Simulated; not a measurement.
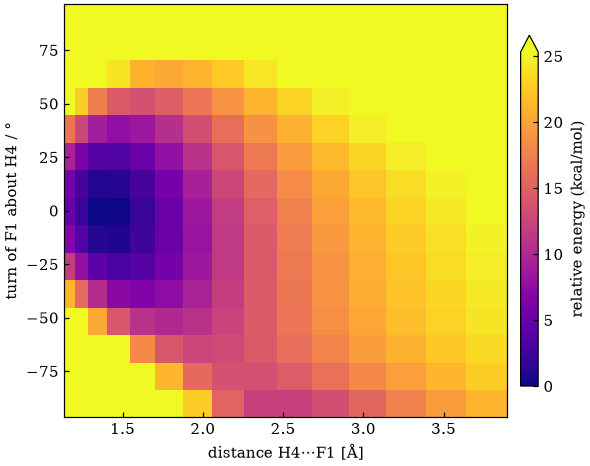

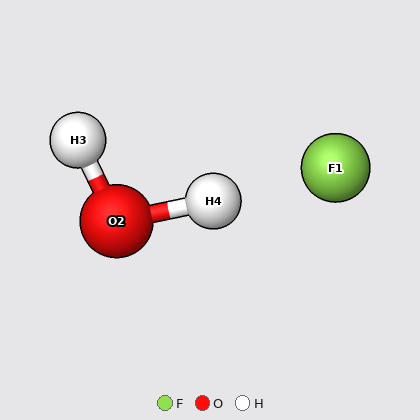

Energy landscape of the pair F···H₂O, charge −1. 
- The turn is about an axis along (−0.98, 0.22, 0.03) in the frame of the relaxed pair, normal to the line between the partners.
- Coordinates scanned: (1) distance H4···F1; (2) turn of F1 about H4.
- The scan uses a 15 × 15 grid.
- Energies are in kcal/mol, from the lowest grid point.
- Method: RKS BHLYP-D4/def2-TZVPD.

The picture shows one coloured cell a grid point, one colour for all values above the top of the scale. The second picture is the structure at the lowest point.

Question: Describe this landscape.

Answer: The lowest grid point is at distance H4···F1 = 1.339 Å, turn of F1 about H4 = 0.0°. No other kind of well shows on this grid. The highest grid point, distance H4···F1 = 1.169 Å, turn of F1 about H4 = −90.0°, lies 211.8 kcal/mol above the lowest.

The values on the grid:

| turn of F1 about H4 ↓, distance H4···F1 → | 1.169 | 1.234 | 1.339 | 1.470 | 1.619 | 1.784 | 1.963 | 2.154 | 2.357 | 2.570 | 2.792 | 3.024 | 3.264 | 3.513 | 3.769 |
| --- | --- | --- | --- | --- | --- | --- | --- | --- | --- | --- | --- | --- | --- | --- | --- |
| 90.0 | 126.4 | 107.7 | 84.2 | 64.0 | 49.7 | 40.7 | 35.9 | 33.7 | 33.0 | 33.0 | 33.2 | 33.5 | 33.8 | 33.9 | 34.0 |
| 77.1 | 76.2 | 64.3 | 50.3 | 39.1 | 32.1 | 28.4 | 27.2 | 27.3 | 28.0 | 29.0 | 29.9 | 30.7 | 31.3 | 31.7 | 32.1 |
| 64.3 | 46.6 | 38.7 | 30.1 | 24.1 | 21.1 | 20.4 | 21.1 | 22.5 | 24.2 | 25.8 | 27.1 | 28.2 | 29.1 | 29.8 | 30.3 |
| 51.4 | 28.2 | 22.8 | 17.3 | 14.3 | 13.6 | 14.7 | 16.6 | 18.9 | 21.1 | 23.1 | 24.8 | 26.2 | 27.3 | 28.2 | 28.9 |
| 38.6 | 16.6 | 12.6 | 9.0 | 7.7 | 8.5 | 10.6 | 13.3 | 16.1 | 18.7 | 21.0 | 22.9 | 24.5 | 25.8 | 26.8 | 27.6 |
| 25.7 | 9.5 | 6.3 | 3.8 | 3.5 | 5.0 | 7.7 | 10.9 | 14.0 | 16.9 | 19.4 | 21.5 | 23.2 | 24.6 | 25.7 | 26.7 |
| 12.9 | 5.7 | 2.9 | 0.9 | 1.0 | 3.0 | 5.9 | 9.3 | 12.6 | 15.6 | 18.2 | 20.4 | 22.2 | 23.7 | 24.9 | 25.9 |
| 0.0 | 4.9 | 2.0 | 0.0 | 0.1 | 2.1 | 5.0 | 8.4 | 11.8 | 14.8 | 17.5 | 19.7 | 21.6 | 23.1 | 24.3 | 25.3 |
| −12.9 | 6.8 | 3.6 | 1.1 | 0.8 | 2.3 | 5.0 | 8.2 | 11.4 | 14.4 | 17.0 | 19.2 | 21.1 | 22.6 | 23.9 | 24.9 |
| −25.7 | 11.9 | 7.9 | 4.3 | 3.0 | 3.7 | 5.8 | 8.6 | 11.5 | 14.3 | 16.8 | 19.0 | 20.8 | 22.3 | 23.6 | 24.6 |
| −38.6 | 21.2 | 15.8 | 10.3 | 7.2 | 6.4 | 7.4 | 9.5 | 11.9 | 14.4 | 16.7 | 18.8 | 20.6 | 22.1 | 23.3 | 24.4 |
| −51.4 | 37.0 | 29.1 | 20.3 | 14.1 | 10.9 | 10.0 | 10.8 | 12.5 | 14.5 | 16.6 | 18.5 | 20.2 | 21.7 | 23.0 | 24.0 |
| −64.3 | 64.5 | 52.3 | 37.7 | 25.9 | 18.1 | 14.1 | 12.7 | 13.0 | 14.3 | 16.0 | 17.8 | 19.5 | 21.0 | 22.4 | 23.5 |
| −77.1 | 114.9 | 95.3 | 70.1 | 47.9 | 31.6 | 21.3 | 15.7 | 13.5 | 13.5 | 14.6 | 16.3 | 18.0 | 19.8 | 21.3 | 22.7 |
| −90.0 | 211.8 | 180.1 | 136.3 | 94.2 | 60.8 | 37.3 | 22.8 | 15.2 | 12.2 | 12.1 | 13.4 | 15.4 | 17.5 | 19.5 | 21.3 |

The input of one point:

```yaml
crystal:
  periodic: [false, false, false]
  atoms:
    - { symbol: F, position_ang: [-0.074154, -0.12096, -1.5672] }
    - { symbol: O, position_ang: [-0.035759, -0.269749, 0.806934] }
    - { symbol: H, position_ang: [0.170905, 0.625812, 1.046298] }
    - { symbol: H, position_ang: [-0.060454, -0.239873, -0.233561] }
total_charge: -1
basis:
  gaussian: { orbitals: def2-TZVPD }
hamiltonian:
  xc: { name: BHLYP }
  dispersion: d4
output:
  forces: true
```

Each point was launched as `dft run input.yaml --threads 1 --pin off --max-ram 2560MiB --backend cpu --events-out ev --progress --plain --runs-dir out`. Time for the 225 points that were run: 4 min on 1 thread of Arm Neoverse V2 (shared host).
